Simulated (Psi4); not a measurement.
**CH3NS (thioformamide) at SVWN5/aug-cc-pVDZ**

What is the energy change on altering one bond length of CH3NS (thioformamide) at SVWN5/aug-cc-pVDZ? 

The results are computed with Psi4 1.11.

### Step 1. The structure to begin with

CH3NS: 6 atoms, total charge 0, spin state singlet. As SMILES, `NC=S`. The shape is that of a PBE0-D4/def2-TZVP optimisation. This is one conformer, not always the lowest.

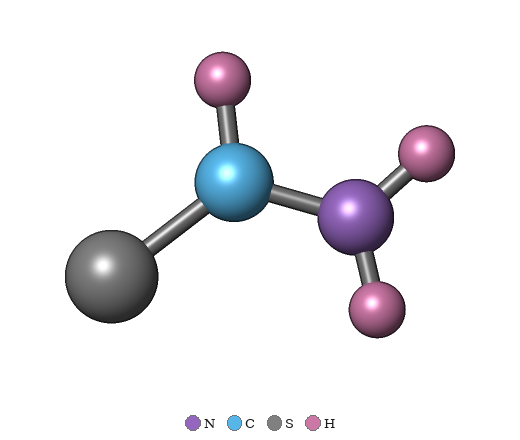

The structure, seen from a chosen angle (nitrogen purple, carbon blue, sulfur grey, hydrogen pink).

### Step 2. A single-point energy at SVWN5/aug-cc-pVDZ

calc.py reads:

```python
import psi4

psi4.set_memory(2200000000)
psi4.set_num_threads(1)
psi4.core.set_output_file('psi4.out', False)

geom = psi4.geometry("""
0 1
N     -1.20243273    -0.09168951    -0.66779142
C      0.96963737     0.26658366     0.56162660
S      2.96581177    -1.92837102     1.38978018
H     -1.71199738    -1.85930153    -1.15745725
H     -2.34316591     1.35841073    -1.11805646
H      1.32214688     2.25434878     0.99191724
units bohr
symmetry c1
""")

psi4.set_options({
    'basis': 'aug-cc-pVDZ',
    'puream': True,
    'e_convergence': 1e-09,
    'd_convergence': 1e-08,
    'scf_type': 'pk',
    'dft_radial_points': 99,
    'dft_spherical_points': 590,
})

E, wfn = psi4.energy("scf", dft_functional={"name": "SVWN5", "x_functionals": {"LDA_X": {}}, "c_functionals": {"LDA_C_VWN": {}}}, return_wfn=True)
print('E =', round(E, 9))
for k, v in sorted(psi4.core.scalar_variables().items()):
    print(f'{k:45s} {v:18.10f}')
```

On the command line:

```bash
$ python calc.py
```

psi4.out:

```text
[...]
  Running in c1 symmetry.
[...]
  Nuclear repulsion =   95.091830033037226
[...]
  Multiplicity = 1
[...]
  Nalpha       = 16
  Nbeta        = 16
[...]
    Number of basis functions: 100
[...]
   @RKS iter   1:  -490.13451886581146    2.75896e-01   1.05761e-02 ADIIS/DIIS
[...]
   @RKS iter  13:  -490.68872926077131   -1.36424e-12   1.62259e-09 DIIS
[...]
    Orbital Energies [Eh]
    ---------------------
    Doubly Occupied:
       1A    -87.690329     2A    -13.919792     3A     -9.871017
       4A     -7.609114     5A     -5.665877     6A     -5.662359
       7A     -5.655807     8A     -0.883289     9A     -0.692855
      10A     -0.570890    11A     -0.524136    12A     -0.433216
      13A     -0.358216    14A     -0.338317    15A     -0.225160
      16A     -0.192701
[...]
  @RKS Final Energy:  -490.68872926077131
   => Energetics <=
    Nuclear Repulsion Energy =             95.0918300330372261
    One-Electron Energy =                -865.8741032352011189
    Two-Electron Energy =                 316.9979804288994956
    DFT Exchange-Correlation Energy =     -36.9044364875069135
    Empirical Dispersion Energy =           0.0000000000000000
    VV10 Nonlocal Energy =                  0.0000000000000000
    Total Energy =                       -490.6887292607713107
[...]
 Multipole Moments:
 ------------------------------------------------------------------------------------
     Multipole            Electronic (a.u.)      Nuclear  (a.u.)        Total (a.u.)
 ------------------------------------------------------------------------------------
 L = 1.  Multiply by 2.5417464519 to convert [e a0] to [Debye]
 Dipole X            :          2.0924637           -3.4496468           -1.3571832
 Dipole Y            :         -1.4910980            2.2693041            0.7782060
 Dipole Z            :          0.9649072           -1.6134354           -0.6485282
 Magnitude           :                                                    1.6935583
[...]
```

Standard output:

```text
E = -490.688729261
CURRENT ENERGY                                   -490.6887292608
CURRENT REFERENCE ENERGY                         -490.6887292608
DD SOLVATION ENERGY                                 0.0000000000
DFT FUNCTIONAL TOTAL ENERGY                      -490.6887292608
DFT TOTAL ENERGY                                 -490.6887292608
DFT VV10 ENERGY                                     0.0000000000
DFT XC ENERGY                                     -36.9044364875
GRID ELECTRONS ALPHA                               16.0000000479
GRID ELECTRONS BETA                                16.0000000479
GRID ELECTRONS TOTAL                               32.0000000958
NUCLEAR REPULSION ENERGY                           95.0918300330
ONE-ELECTRON ENERGY                              -865.8741032352
PCM POLARIZATION ENERGY                             0.0000000000
PE ENERGY                                           0.0000000000
SCF ITERATION ENERGY                             -490.6887292608
SCF ITERATIONS                                     13.0000000000
SCF TOTAL ENERGY                                 -490.6887292608
TWO-ELECTRON ENERGY                               316.9979804289
XC GRID RADIAL POINTS                              99.0000000000
XC GRID SPHERICAL POINTS                          590.0000000000
XC GRID TOTAL POINTS                           337550.0000000000
```

Run time: 15 s. Hardware: 1 thread of AMD EPYC 7R43 (Zen 3), shared host; peak memory 0.74 GiB.

### Step 3. The distorted shape at the same level

input.dat reads:

```
memory 2200 mb

molecule molecule1 {
  0 1
  N
  C 1 R2
  S 2 R3 1 A3
  H 1 R4 2 A4 3 D4
  H 1 R5 4 A5 2 D5
  H 2 R6 3 A6 1 D6

  R2 = 2.0014
  R3 = 1.630036
  A3 = 126.02122
  R4 = 1.007368
  A4 = 119.20541
  D4 = -0.00057
  R5 = 1.004991
  A5 = 119.15796
  D5 = 179.98714
  R6 = 1.092289
  A6 = 121.29835
  D6 = 179.99635
  symmetry c1
}

set {
  basis                aug-cc-pVDZ
  puream               true
  e_convergence        1e-09
  d_convergence        1e-08
  scf_type             pk
  dft_radial_points    99
  dft_spherical_points 590
}

energy("scf", dft_functional={"name": "SVWN5", "x_functionals": {"LDA_X": {}}, "c_functionals": {"LDA_C_VWN": {}}})
```

On the command line:

```bash
$ psi4 input.dat output.dat -n 1
```

output.dat:

```text
[...]
  Running in c1 symmetry.
[...]
  Nuclear repulsion =   83.310061579528622
[...]
  Multiplicity = 1
[...]
  Nalpha       = 16
  Nbeta        = 16
[...]
    Number of basis functions: 100
[...]
   @RKS iter   1:  -489.68057766513760    2.54755e-01   1.31307e-02 DIIS/ADIIS
[...]
   @RKS iter  14:  -490.56837891908992   -1.13687e-13   1.81422e-09 DIIS
[...]
    Orbital Energies [Eh]
    ---------------------
    Doubly Occupied:
       1A    -87.749220     2A    -13.873820     3A     -9.911889
       4A     -7.666112     5A     -5.721890     6A     -5.720256
       7A     -5.713692     8A     -0.752006     9A     -0.725629
      10A     -0.536595    11A     -0.442737    12A     -0.389207
      13A     -0.359451    14A     -0.308924    15A     -0.234850
      16A     -0.210772
[...]
  @RKS Final Energy:  -490.56837891908992
   => Energetics <=
    Nuclear Repulsion Energy =             83.3100615795286217
    One-Electron Energy =                -842.1799952177098021
    Two-Electron Energy =                 304.9743740170304704
    DFT Exchange-Correlation Energy =     -36.6728192979391707
    Empirical Dispersion Energy =           0.0000000000000000
    VV10 Nonlocal Energy =                  0.0000000000000000
    Total Energy =                       -490.5683789190899233
[...]
 Multipole Moments:
 ------------------------------------------------------------------------------------
     Multipole            Electronic (a.u.)      Nuclear  (a.u.)        Total (a.u.)
 ------------------------------------------------------------------------------------
 L = 1.  Multiply by 2.5417464519 to convert [e a0] to [Debye]
 Dipole X            :         -0.0000299            0.0001227            0.0000928
 Dipole Y            :         -2.3913523            2.8013631            0.4100108
 Dipole Z            :          4.0441611           -4.1879228           -0.1437617
 Magnitude           :                                                    0.4344839
[...]
```

Run time: 16 s. Hardware: 1 thread of AMD EPYC 7R43 (Zen 3), shared host; peak memory 0.74 GiB.

### Step 4. Outcome

At SVWN5/aug-cc-pVDZ:

| quantity | value |
| --- | --- |
| first shape: total energy | -490.68873 Eh |
| first shape: dipole moment | 4.30 D |
| first shape: HOMO energy | -5.24 eV |
| first shape: LUMO energy | -2.20 eV |
| first shape: HOMO–LUMO gap | 3.04 eV |
| distorted shape: total energy | -490.56838 Eh |
| distorted shape: dipole moment | 1.10 D |
| distorted shape: HOMO energy | -5.74 eV |
| distorted shape: LUMO energy | -3.63 eV |
| distorted shape: HOMO–LUMO gap | 2.10 eV |
| energy change with the N1–C2 bond stretched from 1.334 to 2.001 Å | 3.275 eV |

**Reading.** With the N1–C2 bond stretched from 1.334 to 2.001 Å the energy rises by 3.27 eV (76 kcal/mol). The first shape isn't relaxed at this level, so the change isn't measured from a minimum. A restricted reference can't describe the breaking bond well at this length.
